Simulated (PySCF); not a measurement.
# One shape, several levels: CH8ClPSi2 (SMILES P[SiH2]C[SiH2]Cl)

We compute a comparison of 4 runs (HF/STO-3G, B3LYP/6-31G*, PBE0/6-311+G**, MP2/def2-SVP) of CH8ClPSi2. The job is set up through a Python script.

The calculation is run with PySCF 2.14.0.

## (1) The molecule

CH8ClPSi2 has 13 atoms, charge 0, and is taken as a singlet. As SMILES, `P[SiH2]C[SiH2]Cl`. Geometry: relaxed at GFN2-xTB. This is one conformer, not always the lowest.

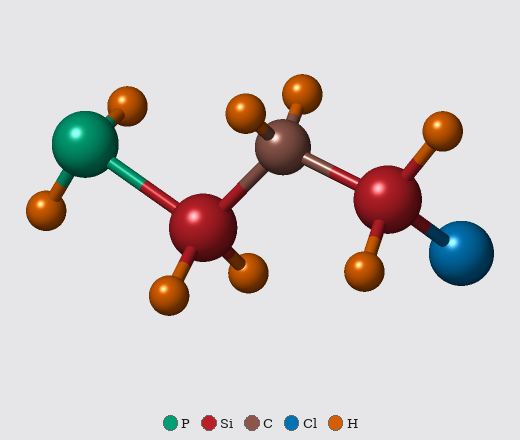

The structure, seen from a chosen angle (phosphorus teal, silicon red, carbon brown, chlorine blue, hydrogen orange).

## (2) Energy and forces at HF/STO-3G (run 1)

Contents of job.py:

```python
from pyscf import gto

mol = gto.Mole()
mol.atom = '''
P     -0.925267     3.807023     3.763295
Si    -1.508266     1.345107     0.362468
C      1.156040    -1.077201     0.438908
Si     1.084948    -3.557750    -2.144102
Cl     1.440387    -1.831863    -5.516753
H     -2.735341     5.566491     3.097242
H      1.002160     5.230044     2.716406
H     -3.966403     0.096527     0.672648
H     -1.503069     2.748342    -2.029358
H      2.959387    -0.077800     0.368704
H      1.110535    -2.025805     2.267823
H     -1.318254    -4.912627    -2.131498
H      3.203124    -5.310489    -1.865783
'''
mol.charge = 0
mol.verbose = 4
mol.max_memory = 1860
mol.unit = 'bohr'
mol.basis = 'sto-3g'
mol.build()

mf = mol.RHF()
mf.conv_tol = 1e-10
mf.kernel()
if not mf.converged:
    mf = mf.newton().run(mf.mo_coeff, mf.mo_occ)

e_tot = mf.e_tot
print('E(%s) = %.9f' % ('HF', e_tot))
grad = mf.nuc_grad_method().kernel()
mf.analyze()
```

On the command line:

```sh
$ OMP_NUM_THREADS=1 python job.py
```

Output:

```text
PySCF version 2.14.0

[... 65 lines left out ...]
converged SCF energy = -1404.85942028676
[... 17 lines left out ...]
Two-electron Coulomb Energy =         1050.750659877712224
[... 6 lines left out ...]
MO #4   energy= -67.9761759846646  occ= 2
[... 4 lines left out ...]
MO #9   energy= -7.76162466727695  occ= 2
[... 4 lines left out ...]
MO #14  energy= -5.04824727486708  occ= 2
[... 4 lines left out ...]
MO #19  energy= -3.98851776098725  occ= 2
[... 4 lines left out ...]
MO #24  energy= -0.80665153952025  occ= 2
[... 4 lines left out ...]
MO #29  energy= -0.467825024445286 occ= 2
[... 4 lines left out ...]
MO #34  energy= -0.380709115220543 occ= 2
[... 4 lines left out ...]
MO #39  energy= 0.388909512198097  occ= 0
[... 4 lines left out ...]
MO #44  energy= 0.53326198859997   occ= 0
[... 4 lines left out ...]
MO #49  energy= 0.748187129342996  occ= 0
[... 26 lines left out ...]
pop of  3 Si 2s           1.99983
pop of  3 Si 3s           1.10147
pop of  3 Si 2px          1.99890
pop of  3 Si 2py          1.99897
pop of  3 Si 2pz          1.99899
pop of  3 Si 3px          0.81577
pop of  3 Si 3py          0.75633
pop of  3 Si 3pz          0.62506
pop of  4 Cl 1s           2.00000
pop of  4 Cl 2s           1.99988
pop of  4 Cl 3s           1.91779
pop of  4 Cl 2px          1.99998
pop of  4 Cl 2py          1.99992
pop of  4 Cl 2pz          1.99973
pop of  4 Cl 3px          1.97128
pop of  4 Cl 3py          1.86768
pop of  4 Cl 3pz          1.57416
pop of  5 H 1s            1.10517
pop of  6 H 1s            1.10562
pop of  7 H 1s            1.14578
pop of  8 H 1s            1.13497
pop of  9 H 1s            0.97124
pop of  10 H 1s           0.97119
pop of  11 H 1s           1.12950
pop of  12 H 1s           1.12872
 ** Mulliken atomic charges  **
charge of    0P =      0.17165
charge of    1Si =      0.49679
charge of    2C =     -0.35051
charge of    3Si =      0.70468
charge of    4Cl =     -0.33042
charge of    5H =     -0.10517
charge of    6H =     -0.10562
charge of    7H =     -0.14578
charge of    8H =     -0.13497
charge of    9H =      0.02876
charge of   10H =      0.02881
charge of   11H =     -0.12950
charge of   12H =     -0.12872
Dipole moment(X, Y, Z, Debye): -0.30018, -0.75069,  2.00453
```

It took 17 s on 1 thread of Intel Xeon at 2.50GHz (Skylake/Cascade Lake), shared host; peak memory 0.12 GiB.

## (3) Energy and gradient at B3LYP/6-31G(d) (spherical functions) (run 2)

Contents of input.py:

```python
import pyscf.grad
from pyscf import gto, dft

system = gto.M(
    atom='''
P       -0.489630       2.014590       1.991450
Si      -0.798140       0.711800       0.191810
C        0.611750      -0.570030       0.232260
Si       0.574130      -1.882680      -1.134610
Cl       0.762220      -0.969380      -2.919340
H       -1.447480       2.945660       1.638990
H        0.530320       2.767620       1.437460
H       -2.098930       0.051080       0.355950
H       -0.795390       1.454360      -1.073890
H        1.566040      -0.041170       0.195110
H        0.587670      -1.072010       1.200080
H       -0.697590      -2.599650      -1.127940
H        1.695020      -2.810190      -0.987330
''',
    spin=0,
    verbose=4,
    max_memory=1860,
    basis='6-31g*',
    charge=0,
)

calc0 = dft.RKS(system, xc='b3lyp')
calc0.conv_tol = 1e-10
calc0.grids.level = 5
calc0.kernel()
if not calc0.converged:
    calc0 = calc0.newton().run(calc0.mo_coeff, calc0.mo_occ)

e_final = calc0.e_tot
print('Final energy', e_final)
grad = calc0.Gradients().kernel()
calc0.analyze()
```

On the command line:

```sh
$ OMP_NUM_THREADS=1 python input.py
```

Output:

```text
PySCF version 2.14.0

[... 105 lines left out ...]
MO #2   energy= -77.0469120808115  occ= 2
[... 9 lines left out ...]
MO #12  energy= -5.2862869004445   occ= 2
[... 9 lines left out ...]
MO #22  energy= -0.836101381065274 occ= 2
[... 9 lines left out ...]
MO #32  energy= -0.357211436162716 occ= 2
[... 9 lines left out ...]
MO #42  energy= 0.0569487027516553 occ= 0
[... 9 lines left out ...]
MO #52  energy= 0.235648604220133  occ= 0
[... 9 lines left out ...]
MO #62  energy= 0.451577659117674  occ= 0
[... 9 lines left out ...]
MO #72  energy= 0.672034025201014  occ= 0
[... 9 lines left out ...]
MO #82  energy= 0.867504793018402  occ= 0
[... 9 lines left out ...]
MO #92  energy= 1.174688499031     occ= 0
[... 9 lines left out ...]
MO #102 energy= 2.2768787991964    occ= 0
[... 79 lines left out ...]
pop of  4 Cl 3pz          1.63972
pop of  4 Cl 4px          0.00181
pop of  4 Cl 4py          0.00227
pop of  4 Cl 4pz          0.00377
pop of  4 Cl 3dxy         0.00045
pop of  4 Cl 3dyz         0.00478
pop of  4 Cl 3dz^2        0.00489
pop of  4 Cl 3dxz         0.00163
pop of  4 Cl 3dx2-y2      0.00057
pop of  5 H 1s            0.98571
pop of  5 H 2s            0.00593
pop of  6 H 1s            0.98794
pop of  6 H 2s            0.00586
pop of  7 H 1s            1.09208
pop of  7 H 2s            0.00298
pop of  8 H 1s            1.08855
pop of  8 H 2s            0.00351
pop of  9 H 1s            0.86803
pop of  9 H 2s            0.00700
pop of  10 H 1s           0.86444
pop of  10 H 2s           0.00691
pop of  11 H 1s           1.09840
pop of  11 H 2s           0.00377
pop of  12 H 1s           1.09580
pop of  12 H 2s           0.00375
 ** Mulliken atomic charges  **
charge of    0P =     -0.13020
charge of    1Si =      0.50865
charge of    2C =     -0.65574
charge of    3Si =      0.68853
charge of    4Cl =     -0.29057
charge of    5H =      0.00836
charge of    6H =      0.00619
charge of    7H =     -0.09505
charge of    8H =     -0.09206
charge of    9H =      0.12498
charge of   10H =      0.12865
charge of   11H =     -0.10216
charge of   12H =     -0.09956
Dipole moment(X, Y, Z, Debye):  0.18703, -0.17592,  0.85280
```

Wall time 3.1 min (1 thread of Intel Xeon at 2.50GHz (Skylake/Cascade Lake), shared host); peak memory 1 GiB.

Run 3 isn't shown in full; the table further down has it.

## (4) Energy and gradient at MP2/def2-SVP (run 4)

Contents of run.py:

```python
import pyscf.grad
from pyscf import gto, mp

molecule = gto.Mole()
molecule.atom = [
    ('P', (-0.489630, 2.014590, 1.991450)),
    ('Si', (-0.798140, 0.711800, 0.191810)),
    ('C', (0.611750, -0.570030, 0.232260)),
    ('Si', (0.574130, -1.882680, -1.134610)),
    ('Cl', (0.762220, -0.969380, -2.919340)),
    ('H', (-1.447480, 2.945660, 1.638990)),
    ('H', (0.530320, 2.767620, 1.437460)),
    ('H', (-2.098930, 0.051080, 0.355950)),
    ('H', (-0.795390, 1.454360, -1.073890)),
    ('H', (1.566040, -0.041170, 0.195110)),
    ('H', (0.587670, -1.072010, 1.200080)),
    ('H', (-0.697590, -2.599650, -1.127940)),
    ('H', (1.695020, -2.810190, -0.987330)),
]
molecule.max_memory = 1860
molecule.basis = 'def2-svp'
molecule.spin = 0
molecule.charge = 0
molecule.verbose = 3
molecule.build()

mf = molecule.RHF()
mf.conv_tol = 1e-10
mf.kernel()
if not mf.converged:
    mf = mf.newton().run(mf.mo_coeff, mf.mo_occ)

pt = mp.MP2(mf, frozen=21).run()
energy = pt.e_tot
print('E = %.10f Eh' % energy)
grad = pt.Gradients().kernel()
dip = mf.dip_moment()
pop, q = mf.mulliken_pop()
```

On the command line:

```sh
$ OMP_NUM_THREADS=1 python run.py
```

Output:

```text
converged SCF energy = -1420.22913468214
[... 11 lines left out ...]
Dipole moment(X, Y, Z, Debye):  0.18547, -0.27128,  0.67120
[... 101 lines left out ...]
pop of  7 H 2pz           0.00075
pop of  8 H 1s            0.75137
pop of  8 H 2s            0.35059
pop of  8 H 2px           0.00058
pop of  8 H 2py           0.00308
pop of  8 H 2pz           0.00815
pop of  9 H 1s            0.73018
pop of  9 H 2s            0.14627
pop of  9 H 2px           0.01498
pop of  9 H 2py           0.00811
pop of  9 H 2pz           0.00446
pop of  10 H 1s           0.73112
pop of  10 H 2s           0.14522
pop of  10 H 2px          0.00453
pop of  10 H 2py          0.00768
pop of  10 H 2pz          0.01550
pop of  11 H 1s           0.76043
pop of  11 H 2s           0.36395
pop of  11 H 2px          0.00821
pop of  11 H 2py          0.00304
pop of  11 H 2pz          0.00049
pop of  12 H 1s           0.75847
pop of  12 H 2s           0.36315
pop of  12 H 2px          0.00644
pop of  12 H 2py          0.00465
pop of  12 H 2pz          0.00060
 ** Mulliken atomic charges  **
charge of    0P =     -0.08153
charge of    1Si =      0.62716
charge of    2C =     -0.69452
charge of    3Si =      0.86781
charge of    4Cl =     -0.34901
charge of    5H =     -0.02678
charge of    6H =     -0.02679
charge of    7H =     -0.12510
charge of    8H =     -0.11376
charge of    9H =      0.09601
charge of   10H =      0.09595
charge of   11H =     -0.13612
charge of   12H =     -0.13332
```

Wall time 2.4 min (1 thread of Intel Xeon at 2.50GHz (Skylake/Cascade Lake), shared host); peak memory 1.4 GiB.

## (5) The series

```
run                               level  integration grid  frozen core orbitals   energy (Eh)  dipole moment (D) of the reference  HOMO energy (eV)  LUMO energy (eV)  wall time
  1                           HF/STO-3G                 –                     –  -1404.859420                                2.16             -7.35             10.33       17 s
  2  B3LYP/6-31G* (spherical functions)                 5                     –  -1423.502116                                0.89             -7.15              0.17    3.1 min
  3                      PBE0/6-311+G**                 5                     –  -1422.975406                                0.85             -7.52             -0.20    5.8 min
  4                        MP2/def2-SVP                 –                    21  -1420.824619                                0.75             -9.98              3.84    2.4 min
```

## (6) Outcome

| quantity | value |
| --- | --- |
| run 4: total energy | -1420.82462 Eh |
| run 4: dipole moment (Hartree–Fock density) | 0.75 D |
| run 4: HOMO energy (Hartree–Fock orbitals) | -9.98 eV |
| run 4: LUMO energy (Hartree–Fock orbitals) | 3.84 eV |
| run 4: HOMO–LUMO gap (Hartree–Fock orbitals) | 13.82 eV |
| run 4: correlation energy (21 core orbitals frozen) | -595.5 mEh |
| run 4: largest force on an atom | 1.266 eV/Å |

Over runs 1, 2, 3 the dipole moment (its size) runs from 0.85 D (PBE0/6-311+G**) to 2.16 D (HF/STO-3G). The two ends differ in method and basis. Over runs 1, 2, 3 the HOMO–LUMO gap runs from 7.32 eV (B3LYP/6-31G*) to 17.67 eV (HF/STO-3G). Totals of different functionals can't be ranked against each other. In run 1 the basis is minimal, so the values are rough. All runs together took 12 min, the longest 5.8 min.
